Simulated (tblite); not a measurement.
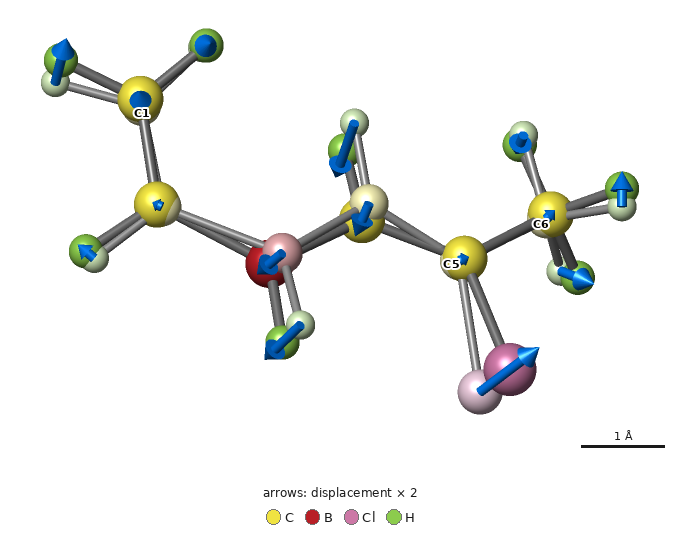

A relaxation of C$_{5}$H$_{8}$BCl. The starting structure is drawn faded, the final one solid; blue arrows show the displacements, 2 times their true length. The two geometries are superimposed by the best rigid fit.

Style: ball-and-stick. Shown at a tilt.

The calculation used GFN2-xTB geometry optimisation, gas phase in tblite 0.8.0. 

Question: What did the optimiser do to the structure, and how much energy did it gain?

Answer: The atom that moves furthest after the best rigid fit is the Cl atom (0.52 Å). By element the largest moves are Cl 0.52 Å, H 0.50 Å, B 0.26 Å, C 0.24 Å. Among the contacts that change: C–Cl 1.764 → 1.729 Å, C–H 1.120 → 1.087 Å, B–C 1.578 → 1.551 Å, B–C 1.555 → 1.542 Å. Bond angles that change, for instance: C–C–H 122.9° → 113.6°, B–C–C 118.7° → 127.9°, C–C–H 115.7° → 122.8°. Among other motions, groups turn about B–C by about 25°. Over 101 geometry steps the energy falls by 31.5 kJ/mol. Cost: 0.35 s on 1 thread of AMD EPYC 9R45 96-Core Processor, with other jobs on the host.
